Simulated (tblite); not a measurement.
## CH₄FGa: polarizability calculation

The run: polarizability calculation of CH₄FGa, SMILES [CH3][GaH][F]. Method and program: GFN1-xTB, R-SCC (tblite 0.8.0).

The geometry comes from this level: PBE0-D4/def2-TZVP.

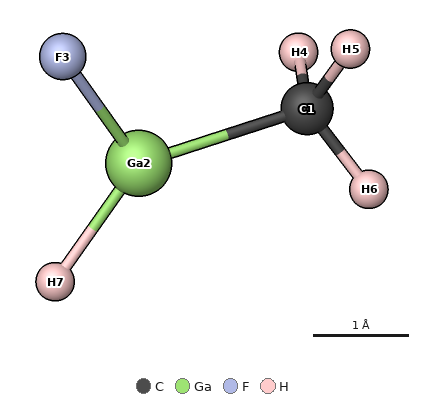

*The structure (ball-and-stick view, seen at a tilt; atoms are numbered from 1 in the order of the input). Sticks mark near contacts.*

**Input (run.py)**
```python
import json
import numpy as np
from tblite.interface import Calculator
from tblite.library import ffi
from tblite.interface import symbols_to_numbers

symbols = list(map(str, np.loadtxt("geom.xyz", skiprows=2, usecols=0, dtype=str, ndmin=1)))
numbers = np.array(symbols_to_numbers(symbols))
positions = np.loadtxt("geom.xyz", skiprows=2, usecols=(1, 2, 3), ndmin=2) / 0.52917721

def dipole(field):
    calculator = Calculator("GFN1-xTB", numbers, positions, charge=0, uhf=0)
    calculator.set("verbosity", 0)
    calculator.set("accuracy", 0.01)
    calculator.add("electric-field", ffi.new("double[3]", list(field)))
    return calculator.singlepoint()

F = 0.001  # field step, atomic units
res = dipole([0.0, 0.0, 0.0])
alpha = np.array([(dipole(F * v).get('dipole') - dipole(-F * v).get('dipole')) / (2 * F) for v in np.eye(3)])
print(f"E = {res.get('energy'):.8f} Eh")
print("polarizability tensor (bohr^3)")
for row in alpha:
    print("".join(f"{v:12.4f}" for v in row))
w = np.linalg.eigvalsh((alpha + alpha.T) / 2)
print("principal values", np.round(w, 3), " isotropic %.3f" % w.mean())
out = {k: np.asarray(res.get(k)).tolist() for k in ("energy", "gradient", "charges", "dipole", "orbital-energies", "orbital-occupations")}
out.update(symbols=symbols, positions=(positions * 0.529177210903).tolist(), alpha=alpha.tolist())
json.dump(out, open("results.json", "w"))
```

**File geom.xyz**
```
7

C     -0.636400     0.652900    -0.190800
Ga     0.635100    -0.796500     0.098700
F      1.908900    -0.415700     1.262200
H     -1.465200     0.555000     0.515700
H     -0.154100     1.614900    -0.013500
H     -1.050800     0.631100    -1.199700
H      0.762400    -2.241700    -0.472600
```

Machine: 1 thread of Intel Xeon @ 2.70GHz, 189 GiB of memory available, shared host.

Launched with:
```bash
python run.py
```

**Output**
```
E = -10.76374143 Eh
polarizability tensor (bohr^3)
     27.2949     -4.5581      0.7372
     -4.5580     31.0413      0.3899
      0.7373      0.3901     24.0684
principal values [23.32  24.988 34.097]  isotropic 27.468
```

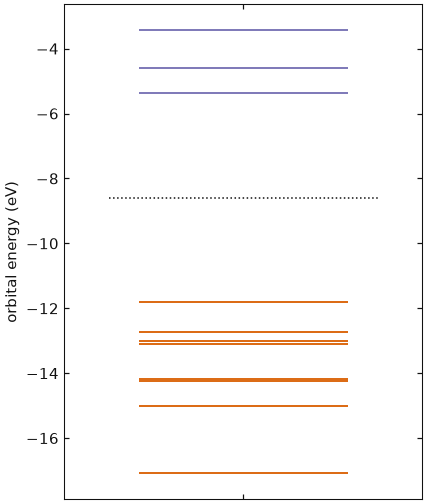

*Orbital energies near the frontier; the dotted line parts filled from empty levels, and levels within 0.02 eV of each other stand side by side.*

Highest filled −11.82 eV, lowest empty −5.38 eV, 6.44 eV apart.

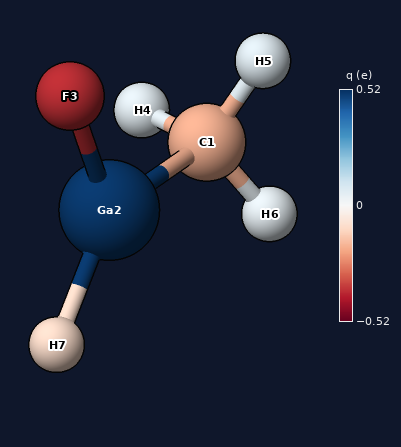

*Mulliken charges, as the colour of each atom (ball-and-stick view, seen at a tilt; atoms are numbered from 1 in the order of the input).*

By element: C −0.18, Ga +0.50, F −0.38 and H −0.09 to +0.06 e.

**Summary**

| quantity | value |
| --- | --- |
| outcome | converged |
| total energy | −10.763741 hartree |
| basis functions | 25 |
| largest force | 0.993 eV/Å |
| HOMO | −11.82 eV |
| LUMO | −5.38 eV |
| dipole moment | 3.44 D |
| peak memory | 0.067 GiB |

Time and hardware: the tblite run behind this (7 atoms in its input) took 0.23 s (wall time) on one thread of Intel Xeon at 2.7 GHz. The machine was shared with other jobs.
